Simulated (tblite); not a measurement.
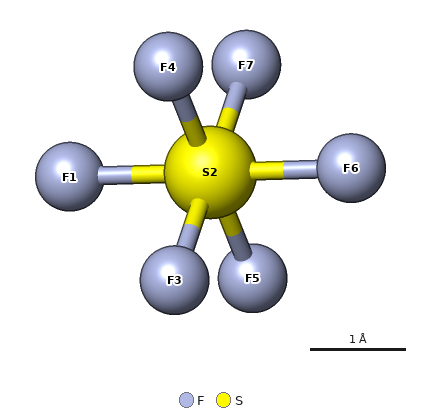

Fig. 1: The structure as given in the input (ball-and-stick view, seen at a tilt; atoms are numbered from 1 in the order of the input).

Frequency calculation of SF$_{6}$

SF$_{6}$ (sulfur hexafluoride), computed with GFN2-xTB harmonic vibrations, gas phase (tblite 0.8.0).

The input
```
{"job": {"kind": "ir", "xc": "GFN2-xTB", "basis": "xTB"}, "charge": 0, "multiplicity": 1}
F     -0.386981    -1.109184    -0.949217
S      0.001018     0.001359     0.120814
F      1.541434    -0.223085    -0.204830
F      0.077879    -1.114920     1.251110
F     -0.075128     1.117418    -1.009692
F      0.387962     1.112677     1.190987
F     -1.539516     0.225544     0.446265
```

The first line tells a small driver script what to run in tblite; the rest is the geometry in Å.

Run on 1 CPU thread, shared host.

Launch command:
```bash
OMP_NUM_THREADS=1 python <driver script> task.json out
```

Output
```
mode    cm-1     km/mol
  1     254.6      0.00
  2     254.9      0.00
  3     255.0      0.00
  4     388.9      0.00
  5     388.9      0.00
  6     389.0      0.00
  7     452.6    120.60
  8     452.7    120.57
  9     452.9    120.64
 10     535.3      0.00
 11     575.7      0.00
 12     575.8      0.00
 13     824.0    675.17
 14     824.1    675.09
 15     824.1    675.11
ZPE 44.551  H(298)-E 64.829  G(298)-E -28.046 kJ/mol  S 311.50 J/(mol K)
```

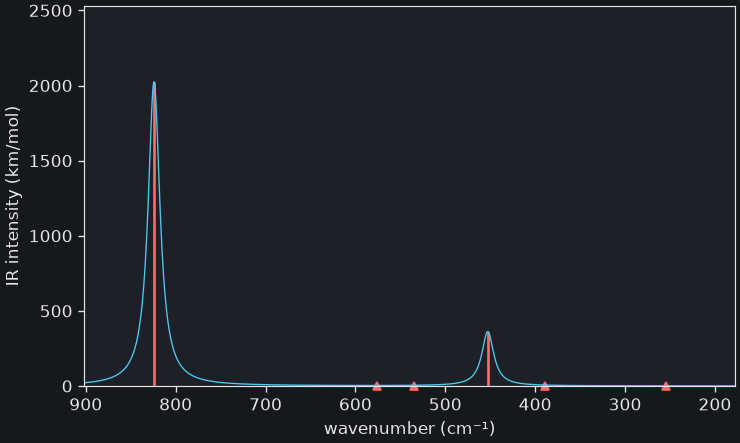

Fig. 2: Harmonic infrared spectrum, unscaled: sticks (degenerate modes added up, dark ones marked on the axis) with a Lorentzian envelope of 16 cm⁻¹ full width, scaled to the tallest stick. 15 modes from 255 to 824 cm⁻¹, none imaginary. The strongest line is at 824 cm⁻¹ (2025 km/mol). All modes, in cm⁻¹ (km/mol): 255 (0.0), 255 (0.0), 255 (0.0), 389 (0.0), 389 (0.0), 389 (0.0), 453 (121), 453 (121), 453 (121), 535 (0.0), 576 (0.0), 576 (0.0), 824 (675), 824 (675), 824 (675).

Results in brief

```json
{"quantity": "outcome", "value": "converged"}
{"quantity": "total energy", "value": "−864.1030 eV"}
{"quantity": "zero-point energy", "value": "10.6480 kcal/mol"}
{"quantity": "peak memory", "value": "0.19 GiB"}
```

Time and hardware: the GFN2-xTB harmonic vibrations run behind this (7 atoms in its input) took 0.33 s (wall time) on one thread of Arm Neoverse N1. The machine was shared, so the time is rough.
